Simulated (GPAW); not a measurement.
## Property calculation of SiPH3Cl

SiPH3Cl, multiplicity 2, SMILES P[SiH]Cl, computed with SVWN5/plane waves, UKS, scalar-relativistic datasets (GPAW 26.7.0).

The geometry comes from this level: GFN2-xTB.

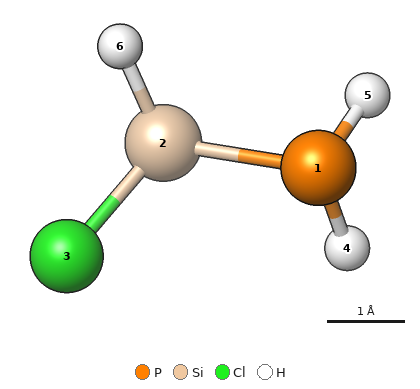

The structure (ball-and-stick view, seen on its broad side; atoms are numbered from 1 in the order of the input). Bond lengths as drawn: Cl–Si 2.03 Å, H–P 1.38 to 1.39 Å, H–Si 1.47 Å and P–Si 2.24 Å.

## The input (run.py)
```python
import numpy as np
from ase import Atoms
from ase.units import Debye
from gpaw import GPAW, PW, setup_paths
from gpaw.atom.configurations import parameters
from gpaw.atom.generator import Generator
from gpaw.hyperfine import hyperfine_parameters

# Structure
molecule = Atoms(["P", "Si", "Cl", "H", "H", "H"],
    positions=[[ -0.416120,   0.339600,  -1.149360],
               [  0.362920,  -0.132060,   0.895920],
               [  1.453060,  -1.845610,   0.820500],
               [ -1.414820,  -0.622100,  -1.156700],
               [ -1.279720,   1.333820,  -0.722090],
               [  1.294660,   0.926350,   1.311730]])
molecule.center(vacuum=4.5)
molecule.set_initial_magnetic_moments([1 / len(molecule)] * len(molecule))

# Generate the setups first
for symbol in ["Cl", "H", "P", "Si"]:
    Generator(symbol, xcname="LDA_X+LDA_C_VWN", scalarrel=True, nofiles=True, txt=None).run(**parameters[symbol])
setup_paths.insert(0, ".")

# Calculator
dft = GPAW(mode={"name": "pw", "ecut": 700},
           symmetry="off",
           occupations={"name": "fermi-dirac", "width": 0.0, "fixmagmom": True},
           maxiter=60,
           xc="LDA_X+LDA_C_VWN",
           txt="run.txt")
molecule.calc = dft

energy = molecule.get_potential_energy()
print(f"Energy = {energy:.5f} eV")
forces = molecule.get_forces()
print("Forces (eV/Ang)")
for symbol, f in zip(molecule.symbols, forces):
    print(f'{symbol:2} {f[0]:9.4f} {f[1]:9.4f} {f[2]:9.4f}')
dipole = molecule.get_dipole_moment() / Debye
print(f"Dipole = {np.linalg.norm(dipole):.3f} D")
print("Moments:", molecule.get_magnetic_moments().round(3))

A_avv = hyperfine_parameters(dft)
for symbol, A_vv in zip(molecule.symbols, A_avv):
    print(symbol, (np.linalg.eigvalsh(A_vv) * 1e6).round(4), 'ueV, to be multiplied by the nuclear g-factor')
```

Run as:
```bash
python3 run.py
```

## Output
```
Energy = -23.78336 eV
Forces (eV/Ang)
P     1.3695   -0.0883   -0.4437
Si   -0.7946    0.0076   -0.0321
Cl    0.2781   -0.4382   -0.0859
H    -0.6488   -0.7235    0.0411
H    -0.5878    0.7776    0.4057
H     0.3836    0.4640    0.1144
Dipole = 1.417 D
Moments: [0.062 0.251 0.042 0.005 0.001 0.015]
P [-0.1185 -0.111   0.2206] ueV, to be multiplied by the nuclear g-factor
Si [1.8123 1.8132 2.5643] ueV, to be multiplied by the nuclear g-factor
Cl [-0.0485 -0.0409  0.3585] ueV, to be multiplied by the nuclear g-factor
H [0.0159 0.0186 0.0226] ueV, to be multiplied by the nuclear g-factor
H [0.0003 0.0036 0.0066] ueV, to be multiplied by the nuclear g-factor
H [0.0531 0.0593 0.0646] ueV, to be multiplied by the nuclear g-factor
```

## Summary

```json
{"quantity": "outcome", "value": "converged"}
{"quantity": "energy relative to the program's reference atoms", "value": "−23.7834 eV"}
{"quantity": "largest force", "value": "1.442 eV/Å"}
{"quantity": "dipole moment", "value": "1.42 D"}
{"quantity": "hardware", "value": "1 thread of Intel Xeon @ 2.90GHz (Ice Lake), 192 GiB of memory available, shared host"}
{"quantity": "wall time", "value": "52 s"}
{"quantity": "peak memory", "value": "1.1 GiB"}
```

## Remarks

Settings chosen away from the usual ones: ecut set to 700 (from 600). The record of the run, not the program, notes: datasets made with stock radii, not tested.
